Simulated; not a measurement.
# CHF$_{2}$Ge (charge +1): what the fields show

Input file:

```
basis:
  gaussian:
    orbitals: def2-TZVPD
crystal:
  periodic: [false, false, false]
  atoms:
    - {symbol: C, position_ang: [-0.818430, -0.797315, -2.334560]}
    - {symbol: F, position_ang: [-0.328258, -0.611280, -3.536367]}
    - {symbol: F, position_ang: [-1.226257, 0.532032, -1.807885]}
    - {symbol: Ge, position_ang: [0.421564, -0.325994, -0.803909]}
    - {symbol: H, position_ang: [-1.717692, -1.420769, -2.327655]}
hamiltonian:
  xc: {name: PBE0}
total_charge: 1
output: {forces: true, orbitals: {seedname: orbitals}}
```

Run with:

```sh
dft run input.yaml --threads 1 --pin off --max-ram 2610MiB --events-out events.jsonl --progress --plain --runs-dir runs
```

Geometry: PBE0-D3(BJ)/pcseg-1.

All numbers below come from an electronic-structure code, isolated molecule in a Gaussian basis; Kohn-Sham density functional theory, functional PBE0.

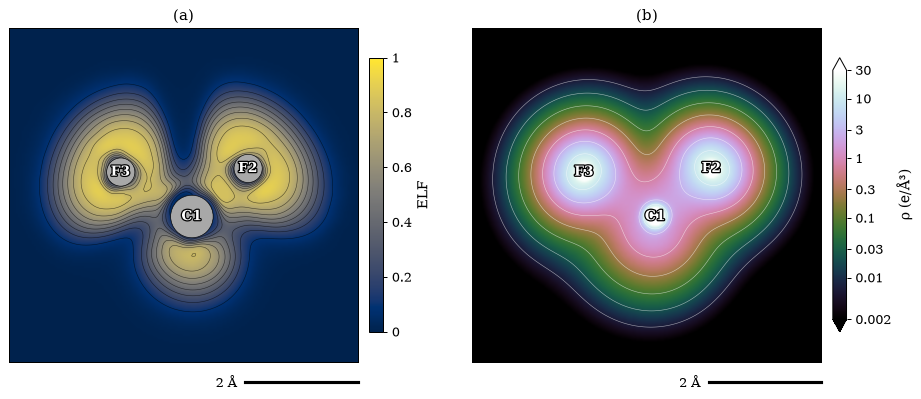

Figure 1. (a) ELF; (b) total electron density on the plane of atoms F2, C1 and F3. Grey discs cover the atomic cores in the ELF map.

**Read the bonding off the picture.**

Atoms in the plane: C and F.
C–F (1.31 Å): ρ is about 2.5 e/Å³ halfway; the ELF peaks at about 0.85 between the atoms: a polar covalent bond.
C–F (1.49 Å): ρ is about 1.6 e/Å³ halfway, with its minimum of 1.3 e/Å³ about 0.6 Å from C; the ELF peaks at about 0.80 between the atoms: a shared but strongly polarised pair.
The ELF also peaks beside F3 and F2, away from the bonds: lone-pair regions.

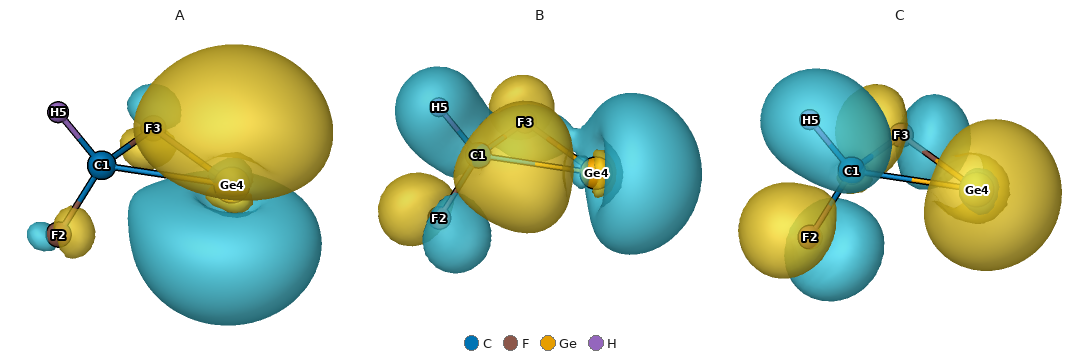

Figure 2. Three frontier orbitals at ±0.1 Å⁻³ᐟ² (yellow and cyan are the two phases), in no order.

**Which picture is the HOMO−1, the HOMO and the LUMO?**

C is the HOMO−1 (−17.30 eV). Its weight (Hirshfeld) is mainly on F2 (about 40 %), F3 (about 20 %), Ge4 (about 15 %), C1 (about 15 %) and H5 (about 10 %). B is the HOMO (−14.05 eV). It lies mainly on Ge4 (about 40 %), C1 (about 30 %), F2 (about 15 %) and F3 (about 5 %). A is the LUMO (−9.68 eV). Its weight (Hirshfeld) is mainly on Ge4 (about 90 %).

**What is the HOMO–LUMO gap?**

4.37 eV between the orbital energies.

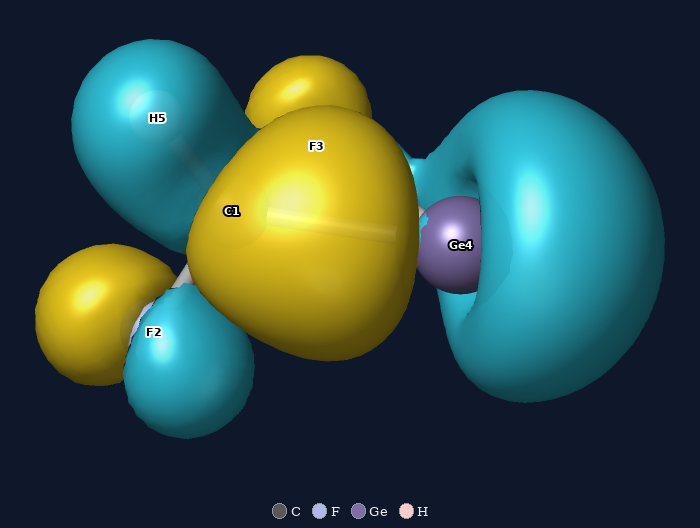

Figure 3. The HOMO at ±0.1 Å⁻³ᐟ² (yellow and cyan are the two phases), seen at a tilt.

**Describe this orbital and give its energy.**

It lies mainly on Ge4 (about 40 %), C1 (about 30 %), F2 (about 15 %) and F3 (about 5 %). Its energy is −14.05 eV.

Time and hardware: the run behind this (5 atoms in its input) took 3.9 s of wall time on one thread of Intel Xeon 6975P-C (Granite Rapids). The host was shared, and the program was a development build.
